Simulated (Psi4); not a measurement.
**Run report: GeH3, single-point calculation (part 1 of 2)**

The run: single-point calculation of GeH3, multiplicity 4. Method and program: MP2/def2-TZVPP, UHF (Psi4 1.11).

The geometry is that of the parent species in another charge or spin state. The geometry comes from this level: PBE0-D4/def2-TZVP.

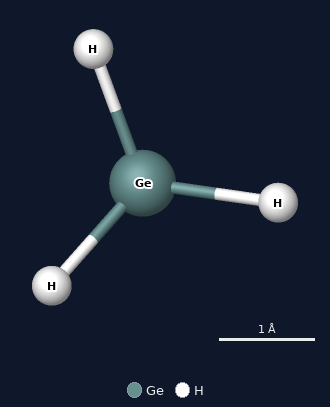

The input geometry (ball-and-stick view, seen on its broad side). Sticks mark near contacts. Bond lengths as drawn: Ge–H 1.54 Å.

Summary

```csv
quantity,value
outcome,converged
total energy,−2077.014855 hartree
SCF energy,−2076.774918 hartree
MP2 energy,−2077.014855 hartree
correlation energy,−0.239938 hartree
basis functions,90
⟨S²⟩,3.760
hardware,"1 thread of Intel Xeon (Granite Rapids), 64 GiB of memory available, shared host"
wall time,4.8 s
peak memory,0.47 GiB
```

The input (run.py)
```python
import psi4

psi4.set_memory('1600 MB')
psi4.set_num_threads(1)
psi4.core.set_output_file('geh3.out', False)

with open('geh3.xyz') as f:
    atoms = ''.join(f.readlines()[2:])
m = psi4.geometry('0 4\n' + atoms + 'symmetry c1')

options = {'basis': 'def2-TZVPP', 'reference': 'uhf', 'puream': True, 'e_convergence': 1e-09, 'd_convergence': 1e-08, 'scf_type': 'pk', 'num_frozen_docc': 9, 'mp2_type': 'conv', 'maxiter': 100}
psi4.set_options(options)

E, wfn = psi4.energy('mp2', molecule=m, return_wfn=True)
print(f'total energy {E:.8f} hartree = {E * 27.211386:.5f} eV')
for k, v in sorted(psi4.core.scalar_variables().items()):
    print(f'{k:45s} {v:18.10f}')
```

File geh3.xyz
```
4
GeH3
Ge     0.214600    -0.125900    -0.249400
H      1.055000     0.109600     1.018300
H     -0.882800    -1.175900    -0.000100
H     -0.386800     1.192200    -0.768800
```

Launch command:
```bash
python run.py
```

Log
```
=> Loading Basis Set <=

    Name: DEF2-TZVPP
    Role: ORBITAL
    Keyword: BASIS

         ---------------------------------------------------------
                                   SCF
                              UHF Reference
                        1 Threads,   1525 MiB Core
         ---------------------------------------------------------

  ==> Geometry <==

    Molecular point group: c1
    Full point group: C1

    Geometry (in Angstrom), charge = 0, multiplicity = 4:

       Center              X                  Y                   Z               Mass
    ------------   -----------------  -----------------  -----------------  -----------------
         GE           0.011243367480    -0.006596178778    -0.013066616260    73.921177761000
         H            0.851643367480     0.228903821222     1.254633383740     1.007825032230
         H           -1.086156632520    -1.056596178778     0.236233383740     1.007825032230
         H           -0.590156632520     1.311503821222    -0.532466616260     1.007825032230

  Running in c1 symmetry.

  Rotational constants: A =      4.33544  B =      4.33525  C =      2.59543 [cm^-1]
  Rotational constants: A = 129973.11972  B = 129967.64941  C =  77809.04511 [MHz]
  Nuclear repulsion =   33.632092845179443

  Charge       = 0
  Multiplicity = 4
  Electrons    = 35
  Nalpha       = 19
  Nbeta        = 16

  ==> Algorithm <==

  SCF Algorithm Type is PK.
  DIIS enabled.
  MOM disabled.
  Fractional occupation disabled.
  Guess Type is SAD.
  Energy threshold   = 1.00e-09
  Density threshold  = 1.00e-08
  Integral threshold = 1.00e-12

  ==> Primary Basis <==

  Basis Set: DEF2-TZVPP
    Blend: DEF2-TZVPP
    Number of shells: 34
    Number of basis functions: 90
    Number of Cartesian functions: 100
    Spherical Harmonics?: true
    Max angular momentum: 3

  ==> Integral Setup <==

  Using in-core PK algorithm.
   Calculation information:
      Number of atoms:                   4
      Number of AO shells:              34
      Number of primitives:             62
      Number of atomic orbitals:       100
      Number of basis functions:        90

      Integral cutoff                 1.00e-12
      Number of threads:                 1

  Performing in-core PK
  Using 16773120 doubles for integral storage.
  We computed 177285 shell quartets total.
  Whereas there are 177310 unique shell quartets.

  ==> DiskJK: Disk-Based J/K Matrices <==

    J tasked:                  Yes
    K tasked:                  Yes
    wK tasked:                  No
    Memory [MiB]:             1144
    Schwarz Cutoff:          1E-12

  Minimum eigenvalue in the overlap matrix is 6.3347421366E-03.
  Reciprocal condition number of the overlap matrix is 1.3641406650E-03.
    Using symmetric orthogonalization.

  ==> Pre-Iterations <==

  SCF Guess: Superposition of Atomic Densities via on-the-fly atomic UHF (no occupation information).

   -------------------------
    Irrep   Nso     Nmo
   -------------------------
     A         90      90
   -------------------------
    Total      90      90
   -------------------------

  ==> Iterations <==

                        Total Energy        Delta E     RMS |[F,P]|

   @UHF iter SAD: -2072.90471911092982   -2.07290e+03   0.00000e+00
   @UHF iter   1: -2075.57214943684767   -2.66743e+00   2.99580e-02 ADIIS/DIIS
   @UHF iter   2: -2076.00046231924944   -4.28313e-01   2.74145e-02 ADIIS/DIIS
   @UHF iter   3: -2076.74941737256950   -7.48955e-01   1.74472e-03 ADIIS/DIIS
   @UHF iter   4: -2076.76128893530222   -1.18716e-02   4.42310e-04 ADIIS/DIIS
   @UHF iter   5: -2076.76612775797275   -4.83882e-03   2.36008e-04 ADIIS/DIIS
   @UHF iter   6: -2076.76943491687325   -3.30716e-03   1.63276e-04 ADIIS/DIIS
   @UHF iter   7: -2076.77140751986735   -1.97260e-03   1.29857e-04 ADIIS/DIIS
   @UHF iter   8: -2076.77326985375976   -1.86233e-03   9.31643e-05 DIIS
   @UHF iter   9: -2076.77429713684705   -1.02728e-03   5.45168e-05 DIIS
   @UHF iter  10: -2076.77465055032826   -3.53413e-04   3.50381e-05 DIIS
   @UHF iter  11: -2076.77478603681220   -1.35486e-04   2.28551e-05 DIIS
   @UHF iter  12: -2076.77485424260658   -6.82058e-05   1.54632e-05 DIIS
   @UHF iter  13: -2076.77489131335187   -3.70707e-05   1.01666e-05 DIIS
   @UHF iter  14: -2076.77490767814652   -1.63648e-05   6.62756e-06 DIIS
   @UHF iter  15: -2076.77491597707922   -8.29893e-06   3.37197e-06 DIIS
   @UHF iter  16: -2076.77491732862336   -1.35154e-06   1.77327e-06 DIIS
   @UHF iter  17: -2076.77491749861838   -1.69995e-07   7.86556e-07 DIIS
   @UHF iter  18: -2076.77491752941614   -3.07978e-08   4.02568e-07 DIIS
   @UHF iter  19: -2076.77491753922277   -9.80663e-09   2.03276e-07 DIIS
   @UHF iter  20: -2076.77491754178709   -2.56432e-09   1.13860e-07 DIIS
   @UHF iter  21: -2076.77491754252424   -7.37145e-10   7.46983e-08 DIIS
   @UHF iter  22: -2076.77491754294215   -4.17913e-10   4.32623e-08 DIIS
   @UHF iter  23: -2076.77491754310313   -1.60981e-10   1.78008e-08 DIIS
   @UHF iter  24: -2076.77491754312405   -2.09184e-11   7.28783e-09 DIIS
  Energy and wave function converged.

  ==> Post-Iterations <==

   @Spin Contamination Metric:   9.704221702E-03
   @S^2 Expected:                3.750000000E+00
   @S^2 Observed:                3.759704222E+00
   @S   Expected:                1.500000000E+00
   @S   Observed:                1.500000000E+00

    Orbital Energies [Eh]
    ---------------------

    Alpha Occupied:

       1A   -405.254675     2A    -52.164048     3A    -46.253271
       4A    -46.251025     5A    -46.248311     6A     -7.212568
       7A     -5.191664     8A     -5.186003     9A     -5.178186
      10A     -1.666560    11A     -1.657632    12A     -1.656046
      13A     -1.650041    14A     -1.649757    15A     -0.838383
      16A     -0.621304    17A     -0.510367    18A     -0.369092
      19A     -0.150430

    Alpha Virtual:

      20A      0.123338    21A      0.127195    22A      0.215965
      23A      0.253570    24A      0.262429    25A      0.262832
      26A      0.289360    27A      0.387465    28A      0.438609
      29A      0.461453    30A      0.468050    31A      0.518117
      32A      0.606089    33A      0.635325    34A      0.752618
      35A      0.797985    36A      0.848873    37A      0.936890
      38A      0.969634    39A      0.977883    40A      1.053639
      41A      1.073257    42A      1.097242    43A      1.187575
      44A      1.205632    45A      1.320467    46A      1.372841
      47A      1.406119    48A      1.410753    49A      1.512860
      50A      1.531958    51A      1.565159    52A      1.664829
      53A      1.701711    54A      1.716162    55A      2.587026
      56A      2.693750    57A      2.735001    58A      2.918892
      59A      2.930593    60A      2.933606    61A      2.991957
      62A      2.997698    63A      3.357906    64A      3.371378
      65A      3.434995    66A      3.526688    67A      3.554951
      68A      3.561804    69A      3.711459    70A      3.762312
      71A      3.815970    72A      3.836470    73A      3.891879
      74A      3.907692    75A      3.976654    76A      4.042756
      77A      4.069050    78A      4.097680    79A      4.178607
      80A      4.184750    81A      4.223925    82A      4.370172
      83A      4.374404    84A      4.393432    85A      4.598911
      86A      4.786139    87A      4.833590    88A      5.365896
      89A      5.402372    90A      6.878647

    Beta Occupied:

       1A   -405.249508     2A    -52.160399     3A    -46.247370
       4A    -46.247027     5A    -46.245672     6A     -7.200055
       7A     -5.177369     8A     -5.176721     9A     -5.168527
      10A     -1.652796    11A     -1.652246    12A     -1.649891
      13A     -1.644960    14A     -1.644484    15A     -0.642039
      16A     -0.460468

    Beta Virtual:

      17A     -0.101909    18A      0.038837    19A      0.160299
      20A      0.173758    21A      0.197425    22A      0.299184
      23A      0.300085    24A      0.313401    25A      0.317257
      26A      0.330589    27A      0.460420    28A      0.501009
      29A      0.509197    30A      0.533998    31A      0.563617
      32A      0.671396    33A      0.688233    34A      0.810919
      35A      0.882594    36A      0.883240    37A      0.993458
      38A      1.009595    39A      1.013862    40A      1.125877
      41A      1.138819    42A      1.144112    43A      1.237811
      44A      1.243308    45A      1.377614    46A      1.418354
      47A      1.445738    48A      1.450336    49A      1.562629
      50A      1.566166    51A      1.595131    52A      1.711940
      53A      1.734237    54A      1.734958    55A      2.698809
      56A      2.715225    57A      2.766094    58A      2.946021
      59A      2.950982    60A      2.969166    61A      3.013203
      62A      3.017438    63A      3.397488    64A      3.418489
      65A      3.452593    66A      3.553955    67A      3.576169
      68A      3.585947    69A      3.754077    70A      3.819348
      71A      3.857845    72A      3.867655    73A      3.908651
      74A      3.938033    75A      4.017434    76A      4.091463
      77A      4.097971    78A      4.130763    79A      4.203258
      80A      4.220724    81A      4.239594    82A      4.398478
      83A      4.403428    84A      4.417539    85A      4.634079
      86A      4.818295    87A      4.842008    88A      5.392793
      89A      5.412233    90A      6.895826

    Final Occupation by Irrep:
              A
    DOCC [    16 ]
    SOCC [     3 ]
    NA   [    19 ]
    NB   [    16 ]

  @UHF Final Energy: -2076.77491754312405

   => Energetics <=

    Nuclear Repulsion Energy =             33.6320928451794430
    One-Electron Energy =               -2962.8851218811460058
    Two-Electron Energy =                 852.4781114928424586
    Total Energy =                      -2076.7749175431240474

  UHF NO Occupations:
  HONO-2 :   17  A 1.0000000
  HONO-1 :   18  A 1.0000000
  HONO-0 :   19  A 1.0000000
  LUNO+0 :   20  A 0.0033515
  LUNO+1 :   21  A 0.0012118
  LUNO+2 :   22  A 0.0001176
  LUNO+3 :   23  A 0.0000735

Computation Completed

Properties will be evaluated at   0.000000,   0.000000,   0.000000 [a0]

Properties computed using the SCF density matrix

 Multipole Moments:

 ------------------------------------------------------------------------------------
     Multipole            Electronic (a.u.)      Nuclear  (a.u.)        Total (a.u.)
 ------------------------------------------------------------------------------------
```
